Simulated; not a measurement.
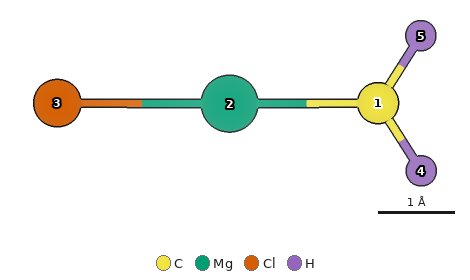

*The starting structure (ball-and-stick view, seen on its broad side; atoms are numbered from 1 in the order of the input). Sticks mark near contacts.*

Bond lengths as drawn: Cl–Mg 2.30 Å, C–H 1.11 Å and C–Mg 2.01 Å.

# CH₂ClMg (charge −1): molecular dynamics

- system: CH₂ClMg, charge −1, SMILES [CH2-][Mg][Cl]
- method: RKS PBE0-D4/def2-SVP

One setting was made poor on purpose. It belongs to a series of runs on one base structure; here: dynamics from the start. Figures and captions count atoms from 1; the log counts them from 0 in places.

## The input
```yaml
crystal:
  periodic: [false, false, false]
  atoms:
    - { symbol: C, position_ang: [-0.54103, 0.727624, -0.513309] }
    - { symbol: Mg, position_ang: [0.524056, -0.669891, 0.468699] }
    - { symbol: Cl, position_ang: [2.38901, -1.774025, 1.249283] }
    - { symbol: H, position_ang: [-1.189075, 0.344684, -1.332598] }
    - { symbol: H, position_ang: [-1.182951, 1.371608, 0.127924] }
total_charge: -1
basis:
  gaussian: { orbitals: def2-SVP }
hamiltonian:
  xc: pbe0
  dispersion: d4
md:
  timestep: 2.0
  n_steps: 40
  ensemble: nvt_langevin
  temperature: 500.0
  initial_velocities: maxwell_boltzmann
  seed: 883659
  friction: 0.001
scf:
  lower_state_search: "off"
```

Run as:
```bash
dft run input.yaml --threads 1 --pin off --max-ram 2048MiB --backend cpu --events-out ev --progress --plain --runs-dir out
```

## Log
```
Engine: dft, aarch64-unknown-linux-gnu
Functional definition: PBE0
  parameter a = 0.25
  parameter kappa = 0.804
  parameter beta = 0.06672455060314922
  exchange = (1 - a)*pbe_x(kappa = kappa, mu = beta*pi^2/3) + a*exact_x
  correlation = pbe_c(beta = beta)
these checks for a lower state are left out or cut short: stability, starts, cluster_reference, orbital_swaps, neighbouring_geometries, increment
591 factors; integrals over basis functions are off by at most 2.2e-4 eV
mean field evaluation 1: about -19016.1530 eV, gradient 4.2e1 eV
mean field evaluation 2: about -18983.1546 eV, gradient 8.7e1 eV
mean field evaluation 4: about -19022.1449 eV, gradient 6.4e0 eV
mean field evaluation 8: about -19022.3560 eV, gradient 3.5e-1 eV
mean field evaluation 16: about -19022.3565 eV, gradient 4.9e-5 eV
mean field -19022.35652399 eV, -699.0587084405 hartree, gradient 2.2e-6 eV, S^2 0.000000; 0 other end points of the search recorded, 0 dependent functions left out
the calculation of the forces begins
reference -19022.35655768 eV, -699.0587096784 hartree; 19, 19 occupied and 41, 41 virtual orbitals, 591 factors
md step     0: t =     0.00 fs  T =   400.0 K  F+E_penalty+E_count = -19022.42408714 eV  E_kin = 0.258520 eV  (16 SCF iters)
these checks for a lower state are left out or cut short: stability, starts, cluster_reference, orbital_swaps, neighbouring_geometries, increment
591 factors; integrals over basis functions are off by at most 2.6e-4 eV
mean field -19022.27423540 eV, -699.0556843905 hartree, gradient 1.2e-6 eV, S^2 0.000000; 0 other end points of the search recorded, 0 dependent functions left out
[... from here on the field's lines of each further geometry are left out, up to the last ...]
md step     1: t =     2.00 fs  T =   312.1 K  F+E_penalty+E_count = -19022.34189445 eV  E_kin = 0.201706 eV  (25 SCF iters, 47 dispersion substeps)
md step     2: t =     4.00 fs  T =   340.3 K  F+E_penalty+E_count = -19022.35841099 eV  E_kin = 0.219939 eV  (26 SCF iters, 47 dispersion substeps)
md step     3: t =     6.00 fs  T =   388.4 K  F+E_penalty+E_count = -19022.38250547 eV  E_kin = 0.251018 eV  (25 SCF iters, 47 dispersion substeps)
md step     4: t =     8.00 fs  T =   312.3 K  F+E_penalty+E_count = -19022.29002760 eV  E_kin = 0.201866 eV  (25 SCF iters, 47 dispersion substeps)
md step     5: t =    10.00 fs  T =   400.1 K  F+E_penalty+E_count = -19022.38833682 eV  E_kin = 0.258595 eV  (25 SCF iters, 47 dispersion substeps)
md step     6: t =    12.00 fs  T =   337.7 K  F+E_penalty+E_count = -19022.31876755 eV  E_kin = 0.218242 eV  (25 SCF iters, 47 dispersion substeps)
md step     7: t =    14.00 fs  T =   338.2 K  F+E_penalty+E_count = -19022.32945122 eV  E_kin = 0.218602 eV  (25 SCF iters, 47 dispersion substeps)
md step     8: t =    16.00 fs  T =   366.5 K  F+E_penalty+E_count = -19022.36644452 eV  E_kin = 0.236853 eV  (25 SCF iters, 47 dispersion substeps)
md step     9: t =    18.00 fs  T =   276.7 K  F+E_penalty+E_count = -19022.28872232 eV  E_kin = 0.178830 eV  (25 SCF iters, 47 dispersion substeps)
md step    10: t =    20.00 fs  T =   330.6 K  F+E_penalty+E_count = -19022.36283662 eV  E_kin = 0.213662 eV  (25 SCF iters, 47 dispersion substeps)
md step    11: t =    22.00 fs  T =   296.8 K  F+E_penalty+E_count = -19022.33408591 eV  E_kin = 0.191816 eV  (25 SCF iters, 47 dispersion substeps)
md step    12: t =    24.00 fs  T =   270.7 K  F+E_penalty+E_count = -19022.31018938 eV  E_kin = 0.174983 eV  (25 SCF iters, 47 dispersion substeps)
md step    13: t =    26.00 fs  T =   332.7 K  F+E_penalty+E_count = -19022.36791788 eV  E_kin = 0.214998 eV  (25 SCF iters, 47 dispersion substeps)
md step    14: t =    28.00 fs  T =   249.0 K  F+E_penalty+E_count = -19022.29739581 eV  E_kin = 0.160961 eV  (25 SCF iters, 47 dispersion substeps)
md step    15: t =    30.00 fs  T =   257.5 K  F+E_penalty+E_count = -19022.31668404 eV  E_kin = 0.166412 eV  (25 SCF iters, 47 dispersion substeps)
md step    16: t =    32.00 fs  T =   254.5 K  F+E_penalty+E_count = -19022.32543566 eV  E_kin = 0.164468 eV  (25 SCF iters, 47 dispersion substeps)
md step    17: t =    34.00 fs  T =   165.2 K  F+E_penalty+E_count = -19022.26205360 eV  E_kin = 0.106787 eV  (25 SCF iters, 47 dispersion substeps)
md step    18: t =    36.00 fs  T =   243.3 K  F+E_penalty+E_count = -19022.32156473 eV  E_kin = 0.157267 eV  (25 SCF iters, 47 dispersion substeps)
md step    19: t =    38.00 fs  T =   184.3 K  F+E_penalty+E_count = -19022.26918376 eV  E_kin = 0.119133 eV  (25 SCF iters, 47 dispersion substeps)
md step    20: t =    40.00 fs  T =   217.6 K  F+E_penalty+E_count = -19022.27362113 eV  E_kin = 0.140644 eV  (26 SCF iters, 47 dispersion substeps)
md step    21: t =    42.00 fs  T =   254.7 K  F+E_penalty+E_count = -19022.30959576 eV  E_kin = 0.164616 eV  (21 SCF iters, 47 dispersion substeps)
md step    22: t =    44.00 fs  T =   200.4 K  F+E_penalty+E_count = -19022.24234296 eV  E_kin = 0.129532 eV  (21 SCF iters, 47 dispersion substeps)
md step    23: t =    46.00 fs  T =   257.3 K  F+E_penalty+E_count = -19022.29284633 eV  E_kin = 0.166264 eV  (24 SCF iters, 47 dispersion substeps)
md step    24: t =    48.00 fs  T =   242.1 K  F+E_penalty+E_count = -19022.28351260 eV  E_kin = 0.156441 eV  (21 SCF iters, 47 dispersion substeps)
md step    25: t =    50.00 fs  T =   222.0 K  F+E_penalty+E_count = -19022.24944158 eV  E_kin = 0.143454 eV  (25 SCF iters, 47 dispersion substeps)
md step    26: t =    52.00 fs  T =   286.6 K  F+E_penalty+E_count = -19022.32050946 eV  E_kin = 0.185211 eV  (24 SCF iters, 47 dispersion substeps)
md step    27: t =    54.00 fs  T =   195.5 K  F+E_penalty+E_count = -19022.23789479 eV  E_kin = 0.126361 eV  (25 SCF iters, 47 dispersion substeps)
md step    28: t =    56.00 fs  T =   230.1 K  F+E_penalty+E_count = -19022.27126019 eV  E_kin = 0.148736 eV  (25 SCF iters, 47 dispersion substeps)
md step    29: t =    58.00 fs  T =   216.9 K  F+E_penalty+E_count = -19022.27152499 eV  E_kin = 0.140186 eV  (25 SCF iters, 47 dispersion substeps)
md step    30: t =    60.00 fs  T =   159.7 K  F+E_penalty+E_count = -19022.20772493 eV  E_kin = 0.103234 eV  (25 SCF iters, 47 dispersion substeps)
md step    31: t =    62.00 fs  T =   229.4 K  F+E_penalty+E_count = -19022.28828498 eV  E_kin = 0.148241 eV  (25 SCF iters, 47 dispersion substeps)
md step    32: t =    64.00 fs  T =   166.4 K  F+E_penalty+E_count = -19022.21236706 eV  E_kin = 0.107545 eV  (25 SCF iters, 47 dispersion substeps)
md step    33: t =    66.00 fs  T =   206.3 K  F+E_penalty+E_count = -19022.25296449 eV  E_kin = 0.133312 eV  (25 SCF iters, 47 dispersion substeps)
md step    34: t =    68.00 fs  T =   225.2 K  F+E_penalty+E_count = -19022.25890589 eV  E_kin = 0.145562 eV  (25 SCF iters, 47 dispersion substeps)
md step    35: t =    70.00 fs  T =   152.2 K  F+E_penalty+E_count = -19022.18959873 eV  E_kin = 0.098359 eV  (25 SCF iters, 47 dispersion substeps)
md step    36: t =    72.00 fs  T =   257.6 K  F+E_penalty+E_count = -19022.29586300 eV  E_kin = 0.166460 eV  (25 SCF iters, 47 dispersion substeps)
md step    37: t =    74.00 fs  T =   200.0 K  F+E_penalty+E_count = -19022.22740774 eV  E_kin = 0.129228 eV  (25 SCF iters, 47 dispersion substeps)
md step    38: t =    76.00 fs  T =   215.2 K  F+E_penalty+E_count = -19022.24896763 eV  E_kin = 0.139077 eV  (25 SCF iters, 47 dispersion substeps)
the calculation of the forces begins
reference -19022.24353580 eV, -699.0545562008 hartree; 19, 19 occupied and 41, 41 virtual orbitals, 591 factors
md step    39: t =    78.00 fs  T =   293.4 K  F+E_penalty+E_count = -19022.31363327 eV  E_kin = 0.189625 eV  (25 SCF iters, 47 dispersion substeps)
these checks for a lower state are left out or cut short: stability, starts, cluster_reference, orbital_swaps, neighbouring_geometries, increment
591 factors; integrals over basis functions are off by at most 2.7e-4 eV
mean field -19022.16615241 eV, -699.0517124139 hartree, gradient 9.7e-7 eV, S^2 0.000000; 0 other end points of the search recorded, 0 dependent functions left out
the calculation of the forces begins
reference -19022.16618749 eV, -699.0517137029 hartree; 19, 19 occupied and 41, 41 virtual orbitals, 591 factors
md step    40: t =    80.00 fs  T =   197.4 K  F+E_penalty+E_count = -19022.23627269 eV  E_kin = 0.127563 eV  (25 SCF iters, 47 dispersion substeps)
```

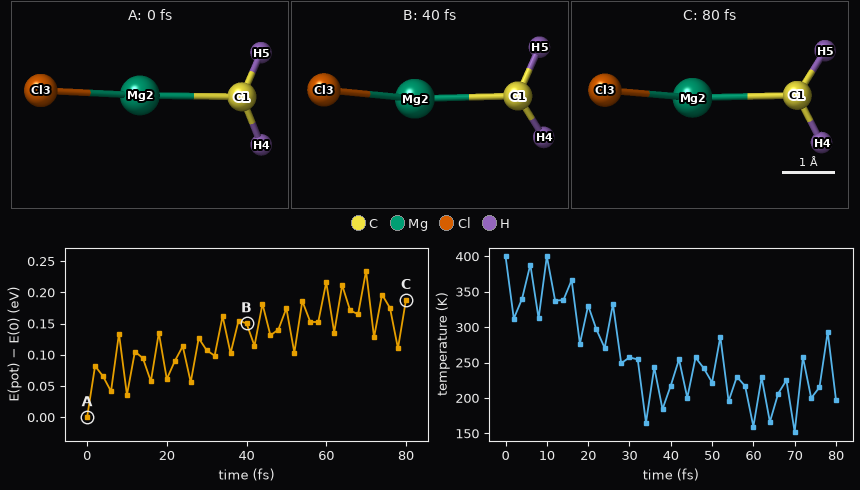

*Frames of the molecular dynamics (ball-and-stick, seen at a tilt) above the curves, on which the letters mark them.*

The trajectory kept here has 41 frames over 80 fs. The temperature starts at 400 K, ranges from 152 to 400 K and averages 220 K over the second half. The potential energy ends 0.188 eV above its first value. After an unweighted best fit of the last frame on the first, the root-mean-square displacement is 0.19 Å, and Mg2 has moved furthest (0.31 Å).

```
Total energy: -19022.23630777 eV, -699.0542905756 hartree
Atom 0 at    -0.735602     0.449161    -0.223564 Å, force    -0.291483     1.025370     2.576016 eV/Å
Atom 1 at     0.301329    -1.075887     0.607240 Å, force     0.063588     0.294935    -0.046898 eV/Å
Atom 2 at     2.470207    -1.535915     1.169603 Å, force     0.130299    -0.220481     0.113370 eV/Å
Atom 3 at    -1.147607     0.242114    -1.177209 Å, force    -0.929454    -0.310867    -1.738929 eV/Å
Atom 4 at    -1.562247     0.977332     0.416576 Å, force     1.027050    -0.788957    -0.903559 eV/Å
Dipole moment:     0.583322    -0.423285     0.254026 e Å
Checks for a lower state left out: stability, starts, cluster_reference, orbital_swaps, neighbouring_geometries, increment
```

## Trajectory as extended XYZ (Å, eV, eV/Å), 18 of the 41 frames kept, from step=0 to step=40
```
5
Properties=species:S:1:pos:R:3:forces:R:3 step=0 time_fs=0.0 energy=-19022.42409 temperature=400.0
C    -0.5410    0.7276   -0.5133   -0.0056   0.0009  -0.0008
Mg    0.5241   -0.6699    0.4687    0.0009   0.0093  -0.0049
Cl    2.3890   -1.7740    1.2493   -0.0010  -0.0042   0.0018
H    -1.1891    0.3447   -1.3326    0.0035  -0.0025   0.0032
H    -1.1830    1.3716    0.1279    0.0022  -0.0035   0.0006
5
Properties=species:S:1:pos:R:3:forces:R:3 step=2 time_fs=4.0 energy=-19022.35841 temperature=340.3
C    -0.5454    0.7365   -0.5101   -0.0625  -1.0498  -1.2316
Mg    0.5110   -0.7052    0.4787   -0.2428   0.2976  -0.2153
Cl    2.3968   -1.7540    1.2434    0.0891  -0.0788   0.0463
H    -1.1992    0.3460   -1.3955    0.6854   0.5955   1.2712
H    -1.1341    1.3890    0.1459   -0.4691   0.2355   0.1294
5
Properties=species:S:1:pos:R:3:forces:R:3 step=5 time_fs=10.0 energy=-19022.38834 temperature=400.1
C    -0.5486    0.7342   -0.5065    0.8042  -0.3210   0.5659
Mg    0.4829   -0.7571    0.4919   -0.4389   0.5793  -0.3664
Cl    2.4084   -1.7228    1.2365    0.1582  -0.1353   0.0826
H    -1.1776    0.4221   -1.3484   -0.3675  -0.1241  -0.2987
H    -1.1311    1.4118    0.1496   -0.1560   0.0012   0.0165
5
Properties=species:S:1:pos:R:3:forces:R:3 step=7 time_fs=14.0 energy=-19022.32945 temperature=338.2
C    -0.5385    0.7267   -0.4894   -0.4897  -0.9002  -1.3675
Mg    0.4595   -0.7884    0.4964   -0.3839   0.5298  -0.3150
Cl    2.4179   -1.7037    1.2328    0.1153  -0.1239   0.0608
H    -1.2430    0.4373   -1.3868    1.0102   0.2720   1.2703
H    -1.1411    1.4095    0.1265   -0.2519   0.2223   0.3515
5
Properties=species:S:1:pos:R:3:forces:R:3 step=9 time_fs=18.0 energy=-19022.28872 temperature=276.7
C    -0.5330    0.7080   -0.4833    0.5619   1.0905   2.2552
Mg    0.4350   -0.8167    0.4985   -0.2312   0.4915  -0.2073
Cl    2.4279   -1.6861    1.2294    0.0363  -0.1056   0.0401
H    -1.1877    0.4804   -1.2794   -1.1759  -0.6945  -1.7386
H    -1.1771    1.4351    0.1472    0.8090  -0.7820  -0.3494
5
Properties=species:S:1:pos:R:3:forces:R:3 step=12 time_fs=24.0 energy=-19022.31019 temperature=270.7
C    -0.5212    0.6938   -0.4493   -0.5442  -0.9663  -1.8149
Mg    0.3968   -0.8521    0.5012    0.1326   0.2370  -0.0607
Cl    2.4416   -1.6613    1.2246   -0.1161  -0.0825  -0.0011
H    -1.2305    0.4335   -1.3551    1.0333   0.2867   1.2891
H    -1.1094    1.3633    0.1729   -0.5056   0.5251   0.5876
5
Properties=species:S:1:pos:R:3:forces:R:3 step=14 time_fs=28.0 energy=-19022.29740 temperature=249.0
C    -0.5192    0.6753   -0.4415    0.4793   1.0168   2.1230
Mg    0.3731   -0.8740    0.5059    0.3737   0.1513   0.0638
Cl    2.4500   -1.6462    1.2207   -0.2006  -0.0806  -0.0085
H    -1.1357    0.4191   -1.2671   -1.1811  -0.3182  -1.3960
H    -1.1241    1.3712    0.2577    0.5287  -0.7693  -0.7823
5
Properties=species:S:1:pos:R:3:forces:R:3 step=16 time_fs=32.0 energy=-19022.32544 temperature=254.5
C    -0.5143    0.6625   -0.4135    0.0202  -0.7569  -1.2081
Mg    0.3529   -0.8929    0.5110    0.6002  -0.0476   0.1555
Cl    2.4570   -1.6317    1.2187   -0.2695  -0.0820  -0.0226
H    -1.1632    0.3788   -1.3065    0.3053   0.3548   0.6851
H    -1.0845    1.2970    0.2593   -0.6562   0.5317   0.3902
5
Properties=species:S:1:pos:R:3:forces:R:3 step=19 time_fs=38.0 energy=-19022.26918 temperature=184.3
C    -0.5132    0.6309   -0.3955   -0.0961   1.2101   1.7972
Mg    0.3302   -0.9188    0.5216    0.7925  -0.2246   0.2945
Cl    2.4641   -1.6114    1.2158   -0.3252  -0.0833  -0.0233
H    -1.1365    0.3968   -1.2313   -0.9958  -0.2261  -1.2535
H    -1.1559    1.2771    0.3233    0.6247  -0.6761  -0.8149
5
Properties=species:S:1:pos:R:3:forces:R:3 step=21 time_fs=42.0 energy=-19022.30960 temperature=254.7
C    -0.5184    0.6204   -0.3734   -0.5294  -0.1463  -1.0389
Mg    0.3191   -0.9413    0.5311    0.7801  -0.2376   0.2406
Cl    2.4673   -1.5991    1.2141   -0.3242  -0.0922  -0.0198
H    -1.1952    0.4083   -1.2567    0.4126   0.0301   0.3007
H    -1.1681    1.2042    0.2866   -0.3391   0.4459   0.5174
5
Properties=species:S:1:pos:R:3:forces:R:3 step=24 time_fs=48.0 energy=-19022.28351 temperature=242.1
C    -0.5432    0.6056   -0.3596   -0.7123   0.8119   1.3338
Mg    0.3119   -0.9797    0.5502    0.5533   0.0474   0.0439
Cl    2.4716   -1.5813    1.2083   -0.2521  -0.1192   0.0185
H    -1.1785    0.4382   -1.2275   -0.3998  -0.2352  -0.8166
H    -1.2687    1.1675    0.3526    0.8109  -0.5049  -0.5797
5
Properties=species:S:1:pos:R:3:forces:R:3 step=26 time_fs=52.0 energy=-19022.32051 temperature=286.6
C    -0.5736    0.6049   -0.3458    0.0275  -0.3705  -0.1645
Mg    0.3148   -1.0038    0.5636    0.2964   0.3292  -0.2056
Cl    2.4733   -1.5703    1.2036   -0.1460  -0.1498   0.0582
H    -1.1836    0.4510   -1.2683    0.0834  -0.0794   0.0451
H    -1.2635    1.1042    0.3565   -0.2612   0.2706   0.2668
5
Properties=species:S:1:pos:R:3:forces:R:3 step=28 time_fs=56.0 energy=-19022.27126 temperature=230.1
C    -0.6012    0.5976   -0.3330   -0.3569  -0.5950  -0.9340
Mg    0.3186   -1.0254    0.5762    0.0458   0.5226  -0.3831
Cl    2.4729   -1.5601    1.1969   -0.0240  -0.1776   0.0984
H    -1.1955    0.4591   -1.3239    0.5928   0.1001   1.2630
H    -1.2894    1.0761    0.3957   -0.2577   0.1500  -0.0443
5
Properties=species:S:1:pos:R:3:forces:R:3 step=31 time_fs=62.0 energy=-19022.28828 temperature=229.4
C    -0.6423    0.5739   -0.3145    0.6618  -0.5967   0.3488
Mg    0.3213   -1.0511    0.5941   -0.2654   0.7409  -0.5254
Cl    2.4699   -1.5487    1.1885    0.1445  -0.2144   0.1464
H    -1.1654    0.4707   -1.2827   -0.1885  -0.1310  -0.1066
H    -1.3396    1.0545    0.3920   -0.3523   0.2012   0.1368
5
Properties=species:S:1:pos:R:3:forces:R:3 step=33 time_fs=66.0 energy=-19022.25296 temperature=206.3
C    -0.6609    0.5493   -0.2917   -0.3147  -0.4818  -1.1015
Mg    0.3205   -1.0634    0.6018   -0.3749   0.7081  -0.5047
Cl    2.4672   -1.5428    1.1833    0.2159  -0.2216   0.1547
H    -1.2113    0.4561   -1.3170    0.6749  -0.0911   1.2821
H    -1.3940    1.0540    0.3676   -0.2012   0.0864   0.1693
5
Properties=species:S:1:pos:R:3:forces:R:3 step=35 time_fs=70.0 energy=-19022.18960 temperature=152.2
C    -0.6819    0.5195   -0.2793   -0.0517   0.7379   2.8300
Mg    0.3183   -1.0712    0.6057   -0.4142   0.6941  -0.4234
Cl    2.4653   -1.5394    1.1780    0.2538  -0.2278   0.1602
H    -1.1774    0.4357   -1.2076   -0.8829  -0.4329  -1.9711
H    -1.4872    1.0699    0.3729    1.0950  -0.7714  -0.5956
5
Properties=species:S:1:pos:R:3:forces:R:3 step=38 time_fs=76.0 energy=-19022.24897 temperature=215.2
C    -0.7133    0.4813   -0.2325   -0.0783  -0.6851  -2.0243
Mg    0.3091   -1.0761    0.6072   -0.1772   0.4406  -0.2541
Cl    2.4671   -1.5373    1.1715    0.1996  -0.2246   0.1321
H    -1.2142    0.3226   -1.2915    0.7624   0.0758   1.5258
H    -1.4827    0.9859    0.3416   -0.7065   0.3933   0.6205
5
Properties=species:S:1:pos:R:3:forces:R:3 step=40 time_fs=80.0 energy=-19022.23627 temperature=197.4
C    -0.7356    0.4492   -0.2236   -0.2915   1.0254   2.5760
Mg    0.3013   -1.0759    0.6072    0.0636   0.2949  -0.0469
Cl    2.4702   -1.5359    1.1696    0.1303  -0.2205   0.1134
H    -1.1476    0.2421   -1.1772   -0.9295  -0.3109  -1.7389
H    -1.5622    0.9773    0.4166    1.0270  -0.7890  -0.9036
```

## Summary

```csv
quantity,value
outcome,finished
mean temperature over the second half,220 K
trajectory,"40 steps, 80 fs"
ensemble,nvt_langevin
temperature in the input,500.0 K
time step,2.0 fs
potential energy (last step),−19022.2363 eV
mean-field energy (last step),−19022.1662 eV
largest force (length of the vector) (last step),2.788 eV/Å
hardware,"1 thread of Arm Neoverse V1, 24 GiB of memory available, shared host"
wall time,51 s
peak memory,0.095 GiB
```

## Remarks

A deliberately poor setting: time step. So short a trajectory is not equilibrated. The logged temperature at the start can lie below the typed one, since it is counted over all degrees of freedom. The temperature stays far from the 500 K of the thermostat over the second half: the run isn't equilibrated.
